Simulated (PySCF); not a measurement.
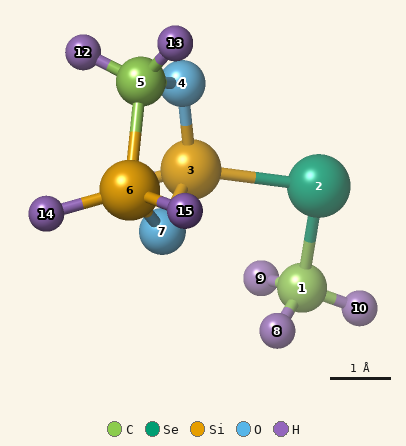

The structure (ball-and-stick view, seen at a tilt; atoms are numbered from 1 in the order of the input). Bond lengths as drawn: C–H 1.09 Å, C–O 1.42 Å, C–Se 1.96 Å, C–Si 1.92 Å, H–Si 1.45 to 1.46 Å, O–Si 1.62 to 1.64 Å and Se–Si 2.23 Å.

## C2H8O2SeSi2: NMR shielding calculation

System: C2H8O2SeSi2, SMILES C[Se][Si@@H]1OC[SiH2]O1.
Method: GIAO PBE0/pcSseg-1 NMR shielding, non-relativistic, gas phase (PySCF 2.14.0).

The geometry comes from this level: GFN2-xTB. Figures and captions count atoms from 1; the log counts them from 0 in places.

Log
```
coarse grid: 60656 points
cycle   1  E = -3210.8787305518  dE =  4.721e-03  |g| = 1.164e+00  |ddm| = 3.772e+00
cycle   2  E = -3210.6033189745  dE =  2.754e-01  |g| = 1.593e+00  |ddm| = 2.060e+00
cycle   3  E = -3211.0463919109  dE = -4.431e-01  |g| = 2.276e-01  |ddm| = 1.550e+00
cycle   4  E = -3211.0549273700  dE = -8.535e-03  |g| = 5.266e-02  |ddm| = 2.005e-01
cycle   5  E = -3211.0553331003  dE = -4.057e-04  |g| = 2.498e-02  |ddm| = 6.337e-02
cycle   6  E = -3211.0554573329  dE = -1.242e-04  |g| = 4.923e-03  |ddm| = 2.189e-02
cycle   7  E = -3211.0554607925  dE = -3.460e-06  |g| = 1.925e-03  |ddm| = 5.155e-03
final grid: 124736 points
cycle   8  E = -3211.0554507201  dE =  7.827e-07  |g| = 2.739e-03  |ddm| = 4.450e-03
cycle   9  E = -3211.0554486107  dE =  2.109e-06  |g| = 4.207e-03  |ddm| = 5.646e-03
cycle  10  E = -3211.0554523944  dE = -3.784e-06  |g| = 3.533e-04  |ddm| = 3.376e-03
cycle  11  E = -3211.0554524210  dE = -2.662e-08  |g| = 2.934e-05  |ddm| = 3.341e-04
cycle  12  E = -3211.0554524212  dE = -1.705e-10  |g| = 8.285e-06  |ddm| = 2.674e-05
```

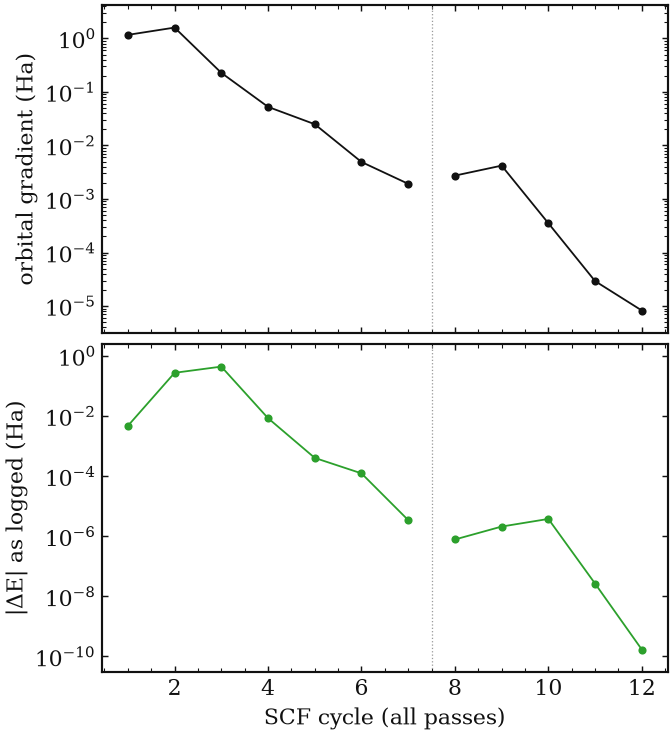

Convergence of the self-consistent field: orbital gradient and size of the energy change against the SCF cycle. The dotted line marks the change from a coarse to the final integration grid. The first 7 cycles use a coarse grid, the final grid takes over at cycle 8, and the field converges after 12 cycles in all.

```
converged SCF energy = -3211.0554524212

GIAO shielding tensors (ppm)
atom      isotropic    diamagn.    paramagn.     s11        s22        s33       span
  0 C      182.247     248.841     -66.594    174.166    176.894    195.682     21.516
  1 Se    1981.766    3004.293   -1022.527   1802.466   1906.653   2236.178    433.712
  2 Si     336.435     881.207    -544.772    284.453    342.183    382.670     98.217
  3 O      306.821     397.509     -90.688    251.890    306.488    362.085    110.195
  4 C      132.745     248.582    -115.837     95.975    111.190    191.070     95.095
  5 Si     368.372     880.341    -511.969    343.637    346.339    415.141     71.504
  6 O      265.184     401.072    -135.888    212.075    277.303    306.174     94.099
  7 H       29.637      30.473      -0.835     22.091     28.432     38.388     16.297
  8 H       29.771      29.373       0.398     23.162     27.246     38.906     15.744
  9 H       29.990      28.079       1.911     23.671     26.715     39.584     15.913
 10 H       26.130      30.591      -4.461     21.698     24.255     32.437     10.738
 11 H       27.685      28.585      -0.899     22.651     25.378     35.027     12.376
 12 H       27.572      28.811      -1.239     23.108     25.327     34.282     11.174
 13 H       26.607      28.794      -2.187     23.101     23.951     32.769      9.667
 14 H       26.587      29.261      -2.674     22.830     24.275     32.657      9.826
```

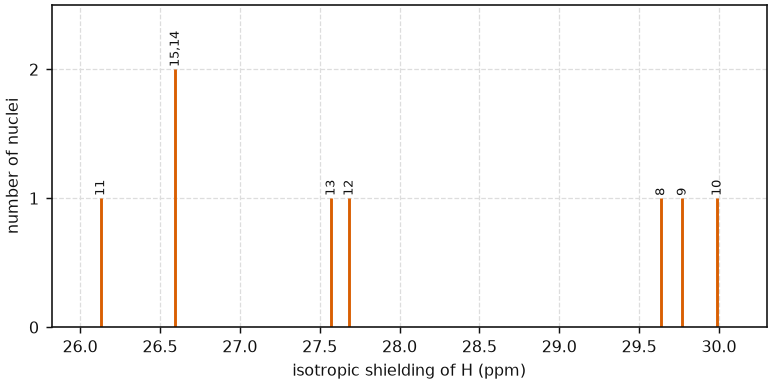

Isotropic shieldings of the hydrogen nuclei in this fixed geometry, labelled by atom number; shielding grows to the right, so chemical shift grows to the left. The least shielded is H11 (26.1 ppm), the most shielded H10 (30.0 ppm).

This output came from the following input.

Input file
```
{"job": {"xc": "PBE0", "basis": "pcSseg-1", "kind": "nmr", "pop": false}, "charge": 0, "multiplicity": 1}
C      3.190201     0.209352     0.172939
Se     1.922485     0.295944    -1.318961
Si     0.216895    -0.617560    -0.204078
O     -1.016784    -0.808965    -1.229990
C     -2.284832    -0.341532    -0.805024
Si    -1.997963     0.748986     0.750345
O     -0.420069     0.388322     0.927919
H      2.790703     0.775974     1.007954
H      3.334158    -0.829610     0.454597
H      4.131211     0.639964    -0.157381
H      0.553496    -1.824783     0.538160
H     -2.909543    -1.215649    -0.597214
H     -2.733373     0.185473    -1.649997
H     -2.683724     0.228487     1.922469
H     -2.097275     2.173588     0.472116
```

The first line tells a small driver script what to run in PySCF; the rest is the geometry in Å.

Command:
```bash
OMP_NUM_THREADS=1 python <driver script> task.json out
```

Results in brief

- outcome: converged
- total energy: −3211.055452 hartree
- HOMO: −6.67 eV
- LUMO: −0.04 eV
- dipole moment: 1.67 D
- isotropic shielding, C: 132.7 to 182.2 ppm
- isotropic shielding, Se: 1981.8 ppm
- isotropic shielding, Si: 336.4 to 368.4 ppm
- isotropic shielding, O: 265.2 to 306.8 ppm
- isotropic shielding, H: 26.1 to 30.0 ppm
- hardware: 1 CPU thread, shared host
- wall time: 27 s
- peak memory: 0.88 GiB

Notes

Spin–orbit coupling is left out, which matters for the heavy atoms.

Hardware used: one thread of Arm Neoverse V2. The machine was shared with other jobs.
